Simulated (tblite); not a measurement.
Geometry relaxation of C3H6BrSSi (charge −1)

C3H6BrSSi, charge −1, SMILES Br[SiH-][C@H]1CCS1, computed with GFN2-xTB geometry optimisation, gas phase (tblite 0.8.0).

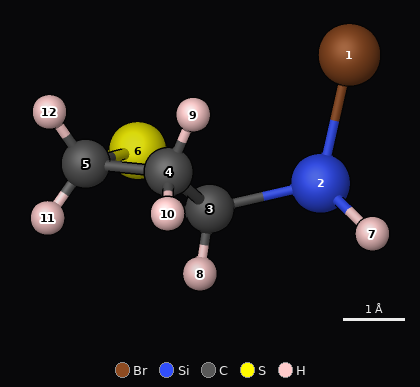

Figure 1. The input geometry (ball-and-stick view, seen at a tilt; atoms are numbered from 1 in the order of the input). Bond lengths as drawn: Br–Si 2.21 Å, C–C 1.54 to 1.56 Å, C–H 1.09 to 1.11 Å, C–S 1.83 to 1.84 Å, C–Si 1.90 Å and H–Si 1.49 Å.

Input:
```
{"job": {"xc": "GFN2-xTB", "basis": "xTB", "kind": "relax"}, "charge": -1, "multiplicity": 1}
Br     2.574700     1.835300    -0.962200
Si     2.196000    -0.304800    -0.563200
C      0.358800    -0.698500    -0.279700
C     -0.449700     0.294200     0.609000
C     -1.754000     0.077100    -0.187600
S     -0.755800    -0.265900    -1.683400
H      2.987900    -0.687900     0.645200
H      0.237100    -1.737000     0.025600
H     -0.106300     1.328800     0.615400
H     -0.529200    -0.019500     1.672200
H     -2.356200    -0.778500     0.130500
H     -2.402100     0.956100    -0.252500
```

The first line tells a small driver script what to run in tblite; the rest is the geometry in Å.

Machine: 1 CPU thread, shared host.

Run as:
```bash
OMP_NUM_THREADS=1 python <driver script> task.json out
```

Log:
```
step      E/eV     max force
  0    -509.30805    2.923
  1    -509.54435    2.189
  2    -509.77817    1.158
  3    -509.87095    0.647
  4    -509.90352    0.476
  5    -509.92095    0.423
  6    -509.94141    0.319
  7    -509.95654    0.366
  8    -509.96773    0.298
  9    -509.97553    0.237
 10    -509.98091    0.175
 11    -509.98478    0.190
 12    -509.98865    0.196
 13    -509.99226    0.165
 14    -509.99577    0.219
 15    -509.99959    0.224
 16    -510.00440    0.208
 17    -510.00994    0.212
 18    -510.01494    0.181
 19    -510.01851    0.163
 20    -510.02097    0.148
 21    -510.02333    0.134
 22    -510.02593    0.152
 23    -510.02820    0.121
 24    -510.02986    0.084
 25    -510.03119    0.103
 26    -510.03234    0.125
 27    -510.03348    0.136
 28    -510.03445    0.107
 29    -510.03505    0.067
 30    -510.03539    0.056
 31    -510.03569    0.066
 32    -510.03615    0.085
 33    -510.03689    0.112
 34    -510.03798    0.131
 35    -510.03917    0.099
 36    -510.04006    0.065
 37    -510.04063    0.058
 38    -510.04110    0.060
 39    -510.04163    0.067
 40    -510.04225    0.080
 41    -510.04287    0.064
 42    -510.04340    0.070
 43    -510.04386    0.058
 44    -510.04428    0.073
 45    -510.04466    0.063
 46    -510.04499    0.043
 47    -510.04528    0.047
 48    -510.04561    0.064
 49    -510.04602    0.074
 50    -510.04653    0.060
 51    -510.04705    0.058
 52    -510.04745    0.050
 53    -510.04774    0.040
 54    -510.04797    0.035
 55    -510.04818    0.033
 56    -510.04834    0.038
 57    -510.04843    0.027
 58    -510.04848    0.022
 59    -510.04853    0.022
 60    -510.04860    0.016
 61    -510.04866    0.018
 62    -510.04869    0.012
 63    -510.04870    0.011
 64    -510.04871    0.010
 65    -510.04873    0.010
 66    -510.04874    0.006
 67    -510.04874    0.005
 68    -510.04874    0.007
 69    -510.04875    0.008
 70    -510.04876    0.009
 71    -510.04876    0.009
 72    -510.04877    0.009
 73    -510.04878    0.010
 74    -510.04879    0.013
 75    -510.04881    0.016
 76    -510.04883    0.017
 77    -510.04887    0.021
 78    -510.04892    0.028
 79    -510.04902    0.041
 80    -510.04924    0.056
 81    -510.04956    0.055
 82    -510.04976    0.040
 83    -510.05001    0.040
 84    -510.05015    0.040
 85    -510.05042    0.067
 86    -510.05059    0.072
 87    -510.05091    0.045
 88    -510.05120    0.037
 89    -510.05180    0.109
 90    -510.05258    0.095
 91    -510.05311    0.239
 92    -510.05580    0.091
 93    -510.05973    0.190
 94    -510.05942    0.415
 95    -510.06615    0.248
 96    -510.07307    0.195
 97    -510.08859    0.211
 98    -510.09344    0.413
 99    -510.10651    0.182
100    -510.11690    0.241
101    -510.13018    0.313
102    -510.14332    0.273
103    -510.14814    0.297
104    -510.15530    0.244
105    -510.15893    0.229
106    -510.16501    0.159
107    -510.16766    0.091
108    -510.16905    0.072
109    -510.16962    0.080
110    -510.17005    0.054
111    -510.17054    0.054
112    -510.17139    0.052
113    -510.17190    0.051
114    -510.17250    0.049
115    -510.17294    0.063
116    -510.17346    0.060
117    -510.17406    0.064
118    -510.17469    0.066
119    -510.17530    0.074
120    -510.17586    0.078
121    -510.17655    0.068
122    -510.17727    0.091
123    -510.17805    0.088
124    -510.17880    0.081
125    -510.17959    0.067
126    -510.18025    0.135
127    -510.18130    0.091
128    -510.18379    0.215
129    -510.18800    0.312
130    -510.19451    0.292
131    -510.18548    0.587
132    -510.20636    0.204
133    -510.21244    0.151
134    -510.20996    0.496
135    -510.22083    0.127
136    -510.22338    0.170
137    -510.22454    0.274
138    -510.22782    0.176
139    -510.22939    0.133
140    -510.23345    0.086
141    -510.23402    0.118
142    -510.23464    0.073
143    -510.23497    0.035
144    -510.23515    0.023
145    -510.23522    0.027
146    -510.23526    0.027
147    -510.23530    0.022
148    -510.23534    0.018
149    -510.23538    0.017
150    -510.23542    0.013
151    -510.23544    0.013
152    -510.23547    0.014
153    -510.23549    0.011
154    -510.23550    0.007
155    -510.23551    0.004
156    -510.23551    0.002
```

Trajectory as extended XYZ (Å, eV, eV/Å), 9 of the 12 frames kept, from step=0 to step=156:
```
12
Properties=species:S:1:pos:R:3:forces:R:3 step=0 energy=-509.30805
Br    2.5747    1.8353   -0.9622    0.0410   1.3910   0.3040
Si    2.1960   -0.3048   -0.5632    0.5030  -2.5920  -1.2530
C     0.3588   -0.6985   -0.2797    0.4940   1.9490   0.7300
C    -0.4497    0.2942    0.6090   -0.8440  -1.5760   0.7210
C    -1.7540    0.0771   -0.1876    0.4550   0.9910   0.3210
S    -0.7558   -0.2659   -1.6834   -0.1980  -0.6480  -0.0230
H     2.9879   -0.6879    0.6452   -0.5900   0.5900   0.2610
H     0.2371   -1.7370    0.0256   -0.2040   0.0250  -0.1190
H    -0.1063    1.3288    0.6154    0.0410  -0.1200  -0.4550
H    -0.5292   -0.0195    1.6722    0.0360   0.0830  -0.2030
H    -2.3562   -0.7785    0.1305    0.2750  -0.0660  -0.0790
H    -2.4021    0.9561   -0.2525   -0.0080  -0.0260  -0.2050
12
Properties=species:S:1:pos:R:3:forces:R:3 step=14 energy=-509.99577
Br    2.5443    1.8689   -0.8175   -0.0310   0.0690   0.0160
Si    2.2387   -0.4804   -0.7649    0.1820   0.1220   0.0110
C     0.3998   -0.6368   -0.2675    0.0230   0.0130  -0.0230
C    -0.4429    0.2687    0.6397    0.0400  -0.0480   0.0110
C    -1.7175    0.1024   -0.1749    0.0040   0.0730   0.1370
S    -0.7834   -0.3850   -1.6674   -0.1000  -0.0790  -0.0420
H     2.7606   -0.5557    0.6417   -0.0210  -0.0740   0.0220
H     0.2684   -1.6837    0.0317   -0.0500  -0.1170   0.0350
H    -0.0942    1.3025    0.6066    0.0530   0.0220  -0.0640
H    -0.5071   -0.0402    1.6907   -0.0130  -0.0230  -0.0570
H    -2.3218   -0.7462    0.1546   -0.0680   0.0170   0.0120
H    -2.3437    0.9846   -0.3036   -0.0200   0.0240  -0.0590
12
Properties=species:S:1:pos:R:3:forces:R:3 step=42 energy=-510.04340
Br    2.3793    1.9885   -0.5802    0.0270  -0.0180  -0.0030
Si    2.2219   -0.3878   -0.8221    0.0120   0.0140   0.0170
C     0.4022   -0.7078   -0.2845    0.0260   0.0070   0.0270
C    -0.4080    0.2446    0.5987    0.0100  -0.0070   0.0130
C    -1.7110    0.1285   -0.1794    0.0250   0.0140  -0.0140
S    -0.8707   -0.6033   -1.6303   -0.0300  -0.0470  -0.0420
H     2.7637   -0.6149    0.5639    0.0040  -0.0040  -0.0260
H     0.3431   -1.7401    0.0894    0.0190   0.0130  -0.0150
H    -0.0092    1.2598    0.5377   -0.0480  -0.0070   0.0200
H    -0.4740   -0.0406    1.6536   -0.0010  -0.0060   0.0210
H    -2.4198   -0.5923    0.2383    0.0020   0.0490  -0.0040
H    -2.2164    1.0646   -0.4161   -0.0470  -0.0080   0.0040
12
Properties=species:S:1:pos:R:3:forces:R:3 step=56 energy=-510.04834
Br    2.3844    2.0039   -0.4982    0.0170   0.0040   0.0030
Si    2.2025   -0.3489   -0.8726   -0.0010   0.0170  -0.0160
C     0.4097   -0.7020   -0.2638   -0.0170  -0.0100  -0.0010
C    -0.4242    0.2446    0.6054   -0.0130   0.0040   0.0000
C    -1.7160    0.1339   -0.1953   -0.0110   0.0000   0.0080
S    -0.8890   -0.7027   -1.5961    0.0300  -0.0080   0.0220
H     2.8237   -0.6605    0.4600   -0.0050   0.0040   0.0020
H     0.4052   -1.7217    0.1439   -0.0110  -0.0160  -0.0140
H    -0.0331    1.2636    0.5767    0.0000   0.0000  -0.0040
H    -0.5137   -0.0596    1.6541   -0.0040   0.0090  -0.0040
H    -2.4672   -0.5264    0.2460    0.0090   0.0090   0.0000
H    -2.1811    1.0752   -0.4912    0.0060  -0.0100   0.0050
12
Properties=species:S:1:pos:R:3:forces:R:3 step=85 energy=-510.05042
Br    2.4947    1.9815   -0.2687   -0.0070  -0.0080   0.0040
Si    2.1868   -0.3046   -0.9130   -0.0110  -0.0110   0.0120
C     0.4077   -0.6700   -0.2602   -0.0080  -0.0060   0.0190
C    -0.4376    0.3002    0.5706    0.0190  -0.0040  -0.0170
C    -1.7407    0.0966   -0.1927   -0.0020   0.0150   0.0650
S    -0.9010   -0.7414   -1.5829    0.0230  -0.0040  -0.0190
H     2.8606   -0.7876    0.3412   -0.0130   0.0030  -0.0150
H     0.4042   -1.6751    0.1835    0.0230   0.0080  -0.0090
H    -0.0810    1.3264    0.4610   -0.0020   0.0000   0.0120
H    -0.4887    0.0635    1.6398   -0.0110   0.0210  -0.0390
H    -2.4375   -0.5909    0.2938   -0.0150   0.0100  -0.0210
H    -2.2665    1.0008   -0.5032    0.0040  -0.0230   0.0070
12
Properties=species:S:1:pos:R:3:forces:R:3 step=99 energy=-510.10651
Br    2.7266    1.5810    0.7137    0.0020  -0.1250  -0.0320
Si    2.0769    0.0086   -1.0125   -0.0550  -0.0400   0.1220
C     0.4371   -0.5704   -0.1636   -0.0550   0.0350  -0.1140
C    -0.4938    0.4767    0.4422   -0.0060   0.0940   0.0850
C    -1.7861   -0.0124   -0.1950    0.1140  -0.0410  -0.0530
S    -0.8623   -0.9927   -1.4372    0.0350  -0.0700   0.0010
H     2.9261   -1.1012   -0.4500   -0.0220   0.1330  -0.0430
H     0.5321   -1.4630    0.4769   -0.1060   0.1370  -0.0570
H    -0.2613    1.4721    0.0583    0.1260   0.0270   0.0030
H    -0.4971    0.5316    1.5331   -0.0030  -0.0500   0.0640
H    -2.3705   -0.6970    0.4222   -0.0440   0.0700   0.0580
H    -2.4266    0.7659   -0.6189    0.0160  -0.1700  -0.0340
12
Properties=species:S:1:pos:R:3:forces:R:3 step=113 energy=-510.17190
Br    3.0274    1.0761    1.0118    0.0050   0.0080  -0.0070
Si    1.9594    0.2804   -0.9934    0.0200   0.0290  -0.0290
C     0.4587   -0.4788   -0.0675   -0.0090  -0.0060  -0.0030
C    -0.5631    0.5297    0.4562   -0.0210   0.0270   0.0220
C    -1.7830   -0.0765   -0.2265    0.0180   0.0130   0.0050
S    -0.7688   -1.1892   -1.2648    0.0340   0.0090  -0.0200
H     2.8153   -0.9384   -1.0605   -0.0370  -0.0330   0.0110
H     0.6588   -1.2647    0.6718    0.0280  -0.0020   0.0190
H    -0.3548    1.5371    0.0817    0.0050  -0.0390   0.0120
H    -0.6331    0.5796    1.5467   -0.0140   0.0050  -0.0110
H    -2.4239   -0.6601    0.4370   -0.0250  -0.0130  -0.0060
H    -2.3916    0.6040   -0.8232   -0.0030   0.0030   0.0070
12
Properties=species:S:1:pos:R:3:forces:R:3 step=141 energy=-510.23402
Br    3.0363    1.4203    0.4659   -0.0030  -0.0040  -0.0230
Si    1.5428    0.3983   -1.1180    0.0040   0.0650   0.0310
C     0.4867   -0.5608    0.1592   -0.0230   0.0050   0.0010
C    -0.6294    0.2793    0.7664   -0.0210  -0.0180   0.0290
C    -1.6042    0.0439   -0.3811    0.0560   0.0360   0.0980
S    -0.7185   -1.4560   -0.9244   -0.0050  -0.0890  -0.0350
H     2.4809   -0.7123   -1.4293    0.0230  -0.0280  -0.0140
H     0.9691   -1.2538    0.8570    0.0020  -0.0090   0.0180
H    -0.3624    1.3238    0.9503   -0.0110   0.0110  -0.0490
H    -1.0187   -0.1428    1.7002    0.0010  -0.0140  -0.0120
H    -2.6446   -0.1394   -0.1155   -0.0410  -0.0250   0.0080
H    -1.5367    0.7988   -1.1615    0.0180   0.0700  -0.0520
12
Properties=species:S:1:pos:R:3:forces:R:3 step=156 energy=-510.23551
Br    3.0822    1.4013    0.4423    0.0000   0.0000   0.0000
Si    1.5306    0.4215   -1.1031    0.0020   0.0010   0.0000
C     0.4877   -0.5553    0.1734    0.0010   0.0000  -0.0010
C    -0.6388    0.2739    0.7762   -0.0020   0.0000  -0.0010
C    -1.5988    0.0399   -0.3814    0.0000  -0.0010  -0.0010
S    -0.7034   -1.4592   -0.9215    0.0000   0.0010   0.0020
H     2.4478   -0.6955   -1.4610    0.0000   0.0000  -0.0010
H     0.9735   -1.2449    0.8731   -0.0010  -0.0010   0.0010
H    -0.3830    1.3217    0.9578    0.0010   0.0000   0.0000
H    -1.0329   -0.1546    1.7045   -0.0010  -0.0010  -0.0010
H    -2.6434   -0.1500   -0.1322   -0.0010   0.0000   0.0020
H    -1.5203    0.8005   -1.1590    0.0010   0.0010   0.0010
```

Key numbers:

```json
{"quantity": "outcome", "value": "converged"}
{"quantity": "total energy", "value": "−510.2355 eV"}
{"quantity": "wall time", "value": "0.88 s"}
{"quantity": "peak memory", "value": "0.18 GiB"}
```

Hardware used: one thread of Arm Neoverse V2. The machine was shared with other jobs.
